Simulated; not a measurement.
BHBrF₃: molecular dynamics (part 1 of 3)

BHBrF₃, computed with RKS PBE0/def2-SVP.

It belongs to a series of runs on one base structure; here: dynamics from the highest image of the converged band. Figures and captions count atoms from 1; the log counts them from 0 in places.

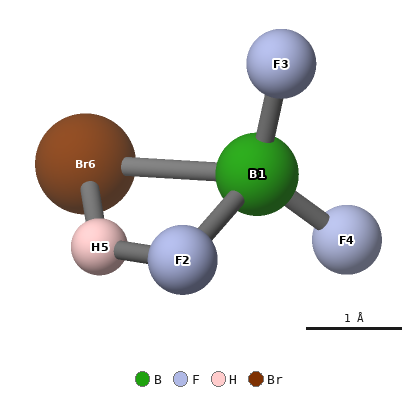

**Figure 1.** The structure as given in the input (ball-and-stick view, seen at a tilt; atoms are numbered from 1 in the order of the input). Bond lengths as drawn: Br–H 1.71 Å, B–Br 2.19 Å, B–F 1.32 to 1.53 Å and F–H 1.15 Å.

## The input
```yaml
crystal:
  periodic: [false, false, false]
  atoms:
    - { symbol: B, position_ang: [-0.388016, -0.145802, -0.344947] }
    - { symbol: F, position_ang: [-0.213675, 1.118057, 0.507549] }
    - { symbol: F, position_ang: [-1.405333, -0.858891, 0.093844] }
    - { symbol: F, position_ang: [-0.253935, 0.140957, -1.623915] }
    - { symbol: H, position_ang: [0.760497, 0.622268, 0.871949] }
    - { symbol: Br, position_ang: [1.500463, -0.876589, 0.49552] }
basis:
  gaussian: { orbitals: def2-SVP }
hamiltonian:
  xc: pbe0
md:
  timestep: 0.5
  n_steps: 200
  ensemble: nve
  temperature: 100.0
  initial_velocities: maxwell_boltzmann
  seed: 7838
```

Hardware: 2 threads of Arm Neoverse V2, 24 GiB of memory available, shared host.

Launch command:
```bash
dft run input.yaml --threads 2 --pin off --max-ram 3072MiB --backend cpu --events-out ev --progress --plain --runs-dir out
```

## The program's output
```
Engine: dft, aarch64-unknown-linux-gnu
Functional definition: PBE0
  parameter a = 0.25
  parameter kappa = 0.804
  parameter beta = 0.06672455060314922
  exchange = (1 - a)*pbe_x(kappa = kappa, mu = beta*pi^2/3) + a*exact_x
  correlation = pbe_c(beta = beta)
972 factors; integrals over basis functions are off by at most 3.1e-4 eV
mean field evaluation 1: about -78859.1512 eV, gradient 3.8e1 eV
mean field evaluation 2: about -78857.3927 eV, gradient 5.2e1 eV
mean field evaluation 4: about -78861.2792 eV, gradient 9.2e-1 eV
mean field evaluation 8: about -78861.3344 eV, gradient 6.1e-2 eV
mean field -78861.33440852 eV, -2898.1005853808 hartree, gradient 1.1e-5 eV, S^2 0.000000; 0 other end points of the search recorded, 0 dependent functions left out
the calculation of the forces begins
reference -78861.33442863 eV, -2898.1005861199 hartree; 34, 34 occupied and 59, 59 virtual orbitals, 972 factors
md step     0: t =     0.00 fs  T =   100.0 K  F+E_penalty+E_count = -78861.33440852 eV  E_kin = 0.051704 eV  conserved = -78861.28270452 eV  (25 SCF iters)
these checks for a lower state are left out or cut short: starts, cluster_reference, orbital_swaps, neighbouring_geometries, increment
972 factors; integrals over basis functions are off by at most 3.1e-4 eV
mean field evaluation 16: about -78861.2794 eV, gradient 5.8e-1 eV
mean field -78861.33442630 eV, -2898.1005860341 hartree, gradient 9.5e-6 eV, S^2 0.000000; 0 other end points of the search recorded, 0 dependent functions left out
the calculation of the forces begins
reference -78861.33444641 eV, -2898.1005867732 hartree; 34, 34 occupied and 59, 59 virtual orbitals, 972 factors
md step     1: t =     0.50 fs  T =   100.0 K  F+E_penalty+E_count = -78861.33442630 eV  E_kin = 0.051723 eV  conserved = -78861.28270342 eV  (31 SCF iters)
[... from here on the SCF iterations and repeated set-up lines of each step are left out, up to the last step ...]
md step     2: t =     1.00 fs  T =   100.1 K  F+E_penalty+E_count = -78861.33445170 eV  E_kin = 0.051751 eV  conserved = -78861.28270078 eV  (32 SCF iters)
md step     3: t =     1.50 fs  T =   100.2 K  F+E_penalty+E_count = -78861.33452551 eV  E_kin = 0.051829 eV  conserved = -78861.28269693 eV  (31 SCF iters)
md step     4: t =     2.00 fs  T =   100.6 K  F+E_penalty+E_count = -78861.33470789 eV  E_kin = 0.052016 eV  conserved = -78861.28269216 eV  (31 SCF iters)
md step     5: t =     2.50 fs  T =   101.3 K  F+E_penalty+E_count = -78861.33507422 eV  E_kin = 0.052387 eV  conserved = -78861.28268686 eV  (31 SCF iters)
md step     6: t =     3.00 fs  T =   102.6 K  F+E_penalty+E_count = -78861.33570910 eV  E_kin = 0.053028 eV  conserved = -78861.28268153 eV  (31 SCF iters)
md step     7: t =     3.50 fs  T =   104.5 K  F+E_penalty+E_count = -78861.33669908 eV  E_kin = 0.054022 eV  conserved = -78861.28267696 eV  (32 SCF iters)
md step     8: t =     4.00 fs  T =   107.2 K  F+E_penalty+E_count = -78861.33812294 eV  E_kin = 0.055450 eV  conserved = -78861.28267343 eV  (31 SCF iters)
md step     9: t =     4.50 fs  T =   111.0 K  F+E_penalty+E_count = -78861.34004290 eV  E_kin = 0.057371 eV  conserved = -78861.28267189 eV  (31 SCF iters)
md step    10: t =     5.00 fs  T =   115.7 K  F+E_penalty+E_count = -78861.34249247 eV  E_kin = 0.059820 eV  conserved = -78861.28267256 eV  (31 SCF iters)
md step    11: t =     5.50 fs  T =   121.4 K  F+E_penalty+E_count = -78861.34546815 eV  E_kin = 0.062791 eV  conserved = -78861.28267722 eV  (31 SCF iters)
md step    12: t =     6.00 fs  T =   128.1 K  F+E_penalty+E_count = -78861.34891715 eV  E_kin = 0.066231 eV  conserved = -78861.28268577 eV  (31 SCF iters)
md step    13: t =     6.50 fs  T =   135.5 K  F+E_penalty+E_count = -78861.35273514 eV  E_kin = 0.070037 eV  conserved = -78861.28269812 eV  (31 SCF iters)
md step    14: t =     7.00 fs  T =   143.2 K  F+E_penalty+E_count = -78861.35676903 eV  E_kin = 0.074056 eV  conserved = -78861.28271333 eV  (31 SCF iters)
md step    15: t =     7.50 fs  T =   151.1 K  F+E_penalty+E_count = -78861.36083325 eV  E_kin = 0.078104 eV  conserved = -78861.28272923 eV  (31 SCF iters)
md step    16: t =     8.00 fs  T =   158.6 K  F+E_penalty+E_count = -78861.36474368 eV  E_kin = 0.082001 eV  conserved = -78861.28274267 eV  (26 SCF iters)
md step    17: t =     8.50 fs  T =   165.6 K  F+E_penalty+E_count = -78861.36836891 eV  E_kin = 0.085620 eV  conserved = -78861.28274908 eV  (31 SCF iters)
md step    18: t =     9.00 fs  T =   172.0 K  F+E_penalty+E_count = -78861.37169513 eV  E_kin = 0.088951 eV  conserved = -78861.28274403 eV  (31 SCF iters)
md step    19: t =     9.50 fs  T =   178.2 K  F+E_penalty+E_count = -78861.37488506 eV  E_kin = 0.092159 eV  conserved = -78861.28272577 eV  (31 SCF iters)
md step    20: t =    10.00 fs  T =   184.9 K  F+E_penalty+E_count = -78861.37829915 eV  E_kin = 0.095603 eV  conserved = -78861.28269655 eV  (31 SCF iters)
md step    21: t =    10.50 fs  T =   193.0 K  F+E_penalty+E_count = -78861.38244881 eV  E_kin = 0.099784 eV  conserved = -78861.28266443 eV  (31 SCF iters)
md step    22: t =    11.00 fs  T =   203.5 K  F+E_penalty+E_count = -78861.38786430 eV  E_kin = 0.105222 eV  conserved = -78861.28264228 eV  (31 SCF iters)
md step    23: t =    11.50 fs  T =   217.1 K  F+E_penalty+E_count = -78861.39490117 eV  E_kin = 0.112259 eV  conserved = -78861.28264211 eV  (31 SCF iters)
md step    24: t =    12.00 fs  T =   233.8 K  F+E_penalty+E_count = -78861.40356044 eV  E_kin = 0.120891 eV  conserved = -78861.28266952 eV  (31 SCF iters)
md step    25: t =    12.50 fs  T =   252.8 K  F+E_penalty+E_count = -78861.41341112 eV  E_kin = 0.130692 eV  conserved = -78861.28271953 eV  (31 SCF iters)
md step    26: t =    13.00 fs  T =   272.5 K  F+E_penalty+E_count = -78861.42367307 eV  E_kin = 0.140895 eV  conserved = -78861.28277777 eV  (31 SCF iters)
md step    27: t =    13.50 fs  T =   291.3 K  F+E_penalty+E_count = -78861.43344103 eV  E_kin = 0.150615 eV  conserved = -78861.28282637 eV  (31 SCF iters)
md step    28: t =    14.00 fs  T =   307.7 K  F+E_penalty+E_count = -78861.44196183 eV  E_kin = 0.159111 eV  conserved = -78861.28285100 eV  (31 SCF iters)
md step    29: t =    14.50 fs  T =   321.1 K  F+E_penalty+E_count = -78861.44885699 eV  E_kin = 0.166011 eV  conserved = -78861.28284569 eV  (31 SCF iters)
md step    30: t =    15.00 fs  T =   331.5 K  F+E_penalty+E_count = -78861.45421752 eV  E_kin = 0.171404 eV  conserved = -78861.28281356 eV  (31 SCF iters)
md step    31: t =    15.50 fs  T =   340.0 K  F+E_penalty+E_count = -78861.45855625 eV  E_kin = 0.175791 eV  conserved = -78861.28276491 eV  (31 SCF iters)
md step    32: t =    16.00 fs  T =   348.0 K  F+E_penalty+E_count = -78861.46264775 eV  E_kin = 0.179934 eV  conserved = -78861.28271366 eV  (31 SCF iters)
md step    33: t =    16.50 fs  T =   357.1 K  F+E_penalty+E_count = -78861.46730690 eV  E_kin = 0.184632 eV  conserved = -78861.28267450 eV  (25 SCF iters)
md step    34: t =    17.00 fs  T =   368.4 K  F+E_penalty+E_count = -78861.47315453 eV  E_kin = 0.190494 eV  conserved = -78861.28266044 eV  (31 SCF iters)
md step    35: t =    17.50 fs  T =   382.4 K  F+E_penalty+E_count = -78861.48041342 eV  E_kin = 0.197733 eV  conserved = -78861.28268056 eV  (30 SCF iters)
md step    36: t =    18.00 fs  T =   398.5 K  F+E_penalty+E_count = -78861.48877613 eV  E_kin = 0.206040 eV  conserved = -78861.28273578 eV  (30 SCF iters)
md step    37: t =    18.50 fs  T =   415.0 K  F+E_penalty+E_count = -78861.49739948 eV  E_kin = 0.214583 eV  conserved = -78861.28281668 eV  (30 SCF iters)
md step    38: t =    19.00 fs  T =   429.7 K  F+E_penalty+E_count = -78861.50507401 eV  E_kin = 0.222175 eV  conserved = -78861.28289918 eV  (30 SCF iters)
md step    39: t =    19.50 fs  T =   440.3 K  F+E_penalty+E_count = -78861.51060424 eV  E_kin = 0.227655 eV  conserved = -78861.28294932 eV  (30 SCF iters)
md step    40: t =    20.00 fs  T =   445.6 K  F+E_penalty+E_count = -78861.51333511 eV  E_kin = 0.230401 eV  conserved = -78861.28293433 eV  (30 SCF iters)
md step    41: t =    20.50 fs  T =   446.3 K  F+E_penalty+E_count = -78861.51362593 eV  E_kin = 0.230781 eV  conserved = -78861.28284519 eV  (30 SCF iters)
md step    42: t =    21.00 fs  T =   445.3 K  F+E_penalty+E_count = -78861.51294247 eV  E_kin = 0.230226 eV  conserved = -78861.28271603 eV  (30 SCF iters)
md step    43: t =    21.50 fs  T =   446.2 K  F+E_penalty+E_count = -78861.51331138 eV  E_kin = 0.230696 eV  conserved = -78861.28261569 eV  (30 SCF iters)
md step    44: t =    22.00 fs  T =   451.9 K  F+E_penalty+E_count = -78861.51627292 eV  E_kin = 0.233665 eV  conserved = -78861.28260787 eV  (30 SCF iters)
md step    45: t =    22.50 fs  T =   462.7 K  F+E_penalty+E_count = -78861.52194042 eV  E_kin = 0.239238 eV  conserved = -78861.28270281 eV  (30 SCF iters)
md step    46: t =    23.00 fs  T =   475.8 K  F+E_penalty+E_count = -78861.52886315 eV  E_kin = 0.246017 eV  conserved = -78861.28284628 eV  (30 SCF iters)
md step    47: t =    23.50 fs  T =   487.2 K  F+E_penalty+E_count = -78861.53484441 eV  E_kin = 0.251887 eV  conserved = -78861.28295782 eV  (30 SCF iters)
md step    48: t =    24.00 fs  T =   493.5 K  F+E_penalty+E_count = -78861.53815820 eV  E_kin = 0.255175 eV  conserved = -78861.28298287 eV  (30 SCF iters)
md step    49: t =    24.50 fs  T =   494.1 K  F+E_penalty+E_count = -78861.53839641 eV  E_kin = 0.255479 eV  conserved = -78861.28291728 eV  (30 SCF iters)
md step    50: t =    25.00 fs  T =   490.8 K  F+E_penalty+E_count = -78861.53655872 eV  E_kin = 0.253761 eV  conserved = -78861.28279746 eV  (27 SCF iters)
md step    51: t =    25.50 fs  T =   487.1 K  F+E_penalty+E_count = -78861.53450548 eV  E_kin = 0.251830 eV  conserved = -78861.28267569 eV  (30 SCF iters)
md step    52: t =    26.00 fs  T =   486.5 K  F+E_penalty+E_count = -78861.53414104 eV  E_kin = 0.251542 eV  conserved = -78861.28259907 eV  (30 SCF iters)
md step    53: t =    26.50 fs  T =   491.4 K  F+E_penalty+E_count = -78861.53666580 eV  E_kin = 0.254069 eV  conserved = -78861.28259683 eV  (30 SCF iters)
md step    54: t =    27.00 fs  T =   501.8 K  F+E_penalty+E_count = -78861.54210945 eV  E_kin = 0.259435 eV  conserved = -78861.28267402 eV  (30 SCF iters)
md step    55: t =    27.50 fs  T =   515.3 K  F+E_penalty+E_count = -78861.54926043 eV  E_kin = 0.266453 eV  conserved = -78861.28280757 eV  (30 SCF iters)
md step    56: t =    28.00 fs  T =   528.2 K  F+E_penalty+E_count = -78861.55605322 eV  E_kin = 0.273107 eV  conserved = -78861.28294598 eV  (30 SCF iters)
md step    57: t =    28.50 fs  T =   536.5 K  F+E_penalty+E_count = -78861.56039463 eV  E_kin = 0.277374 eV  conserved = -78861.28302081 eV  (29 SCF iters)
md step    58: t =    29.00 fs  T =   538.1 K  F+E_penalty+E_count = -78861.56121923 eV  E_kin = 0.278240 eV  conserved = -78861.28297875 eV  (30 SCF iters)
md step    59: t =    29.50 fs  T =   534.7 K  F+E_penalty+E_count = -78861.55927391 eV  E_kin = 0.276450 eV  conserved = -78861.28282422 eV  (30 SCF iters)
md step    60: t =    30.00 fs  T =   530.6 K  F+E_penalty+E_count = -78861.55699135 eV  E_kin = 0.274351 eV  conserved = -78861.28264066 eV  (30 SCF iters)
md step    61: t =    30.50 fs  T =   531.2 K  F+E_penalty+E_count = -78861.55718530 eV  E_kin = 0.274635 eV  conserved = -78861.28255015 eV  (30 SCF iters)
md step    62: t =    31.00 fs  T =   538.8 K  F+E_penalty+E_count = -78861.56122285 eV  E_kin = 0.278602 eV  conserved = -78861.28262079 eV  (31 SCF iters)
md step    63: t =    31.50 fs  T =   551.6 K  F+E_penalty+E_count = -78861.56802476 eV  E_kin = 0.285218 eV  conserved = -78861.28280693 eV  (30 SCF iters)
md step    64: t =    32.00 fs  T =   564.3 K  F+E_penalty+E_count = -78861.57474558 eV  E_kin = 0.291759 eV  conserved = -78861.28298690 eV  (30 SCF iters)
md step    65: t =    32.50 fs  T =   571.6 K  F+E_penalty+E_count = -78861.57859435 eV  E_kin = 0.295537 eV  conserved = -78861.28305728 eV  (30 SCF iters)
md step    66: t =    33.00 fs  T =   571.4 K  F+E_penalty+E_count = -78861.57842058 eV  E_kin = 0.295426 eV  conserved = -78861.28299445 eV  (30 SCF iters)
md step    67: t =    33.50 fs  T =   565.3 K  F+E_penalty+E_count = -78861.57512922 eV  E_kin = 0.292283 eV  conserved = -78861.28284642 eV  (30 SCF iters)
md step    68: t =    34.00 fs  T =   557.6 K  F+E_penalty+E_count = -78861.57098027 eV  E_kin = 0.288290 eV  conserved = -78861.28269039 eV  (26 SCF iters)
md step    69: t =    34.50 fs  T =   552.8 K  F+E_penalty+E_count = -78861.56839608 eV  E_kin = 0.285802 eV  conserved = -78861.28259386 eV  (31 SCF iters)
md step    70: t =    35.00 fs  T =   553.7 K  F+E_penalty+E_count = -78861.56888565 eV  E_kin = 0.286291 eV  conserved = -78861.28259477 eV  (31 SCF iters)
md step    71: t =    35.50 fs  T =   560.4 K  F+E_penalty+E_count = -78861.57243360 eV  E_kin = 0.289740 eV  conserved = -78861.28269374 eV  (31 SCF iters)
md step    72: t =    36.00 fs  T =   569.9 K  F+E_penalty+E_count = -78861.57749608 eV  E_kin = 0.294644 eV  conserved = -78861.28285245 eV  (31 SCF iters)
md step    73: t =    36.50 fs  T =   577.6 K  F+E_penalty+E_count = -78861.58162785 eV  E_kin = 0.298629 eV  conserved = -78861.28299878 eV  (31 SCF iters)
md step    74: t =    37.00 fs  T =   579.4 K  F+E_penalty+E_count = -78861.58263593 eV  E_kin = 0.299580 eV  conserved = -78861.28305569 eV  (30 SCF iters)
md step    75: t =    37.50 fs  T =   574.2 K  F+E_penalty+E_count = -78861.57983854 eV  E_kin = 0.296878 eV  conserved = -78861.28296046 eV  (31 SCF iters)
md step    76: t =    38.00 fs  T =   564.9 K  F+E_penalty+E_count = -78861.57481374 eV  E_kin = 0.292060 eV  conserved = -78861.28275376 eV  (31 SCF iters)
md step    77: t =    38.50 fs  T =   557.4 K  F+E_penalty+E_count = -78861.57077988 eV  E_kin = 0.288220 eV  conserved = -78861.28255990 eV  (31 SCF iters)
md step    78: t =    39.00 fs  T =   557.4 K  F+E_penalty+E_count = -78861.57070096 eV  E_kin = 0.288188 eV  conserved = -78861.28251343 eV  (23 SCF iters)
md step    79: t =    39.50 fs  T =   566.0 K  F+E_penalty+E_count = -78861.57528312 eV  E_kin = 0.292635 eV  conserved = -78861.28264769 eV  (23 SCF iters)
md step    80: t =    40.00 fs  T =   579.5 K  F+E_penalty+E_count = -78861.58248388 eV  E_kin = 0.299619 eV  conserved = -78861.28286468 eV  (31 SCF iters)
md step    81: t =    40.50 fs  T =   591.7 K  F+E_penalty+E_count = -78861.58896800 eV  E_kin = 0.305948 eV  conserved = -78861.28301959 eV  (31 SCF iters)
md step    82: t =    41.00 fs  T =   598.1 K  F+E_penalty+E_count = -78861.59228769 eV  E_kin = 0.309258 eV  conserved = -78861.28302971 eV  (31 SCF iters)
md step    83: t =    41.50 fs  T =   598.2 K  F+E_penalty+E_count = -78861.59218618 eV  E_kin = 0.309276 eV  conserved = -78861.28291057 eV  (31 SCF iters)
md step    84: t =    42.00 fs  T =   595.1 K  F+E_penalty+E_count = -78861.59042723 eV  E_kin = 0.307688 eV  conserved = -78861.28273944 eV  (31 SCF iters)
md step    85: t =    42.50 fs  T =   593.8 K  F+E_penalty+E_count = -78861.58963175 eV  E_kin = 0.307029 eV  conserved = -78861.28260248 eV  (23 SCF iters)
md step    86: t =    43.00 fs  T =   598.3 K  F+E_penalty+E_count = -78861.59192754 eV  E_kin = 0.309368 eV  conserved = -78861.28255928 eV  (26 SCF iters)
md step    87: t =    43.50 fs  T =   609.9 K  F+E_penalty+E_count = -78861.59798934 eV  E_kin = 0.315360 eV  conserved = -78861.28262884 eV  (23 SCF iters)
md step    88: t =    44.00 fs  T =   626.5 K  F+E_penalty+E_count = -78861.60672737 eV  E_kin = 0.323940 eV  conserved = -78861.28278692 eV  (23 SCF iters)
md step    89: t =    44.50 fs  T =   643.5 K  F+E_penalty+E_count = -78861.61568869 eV  E_kin = 0.332721 eV  conserved = -78861.28296801 eV  (31 SCF iters)
```

Run time: the PBE0/def2-SVP dynamics run behind this (6 atoms in its input) took 5.4 min of wall time on 2 threads of Arm Neoverse V2. The machine was shared, so the time is rough. The program was a development build.
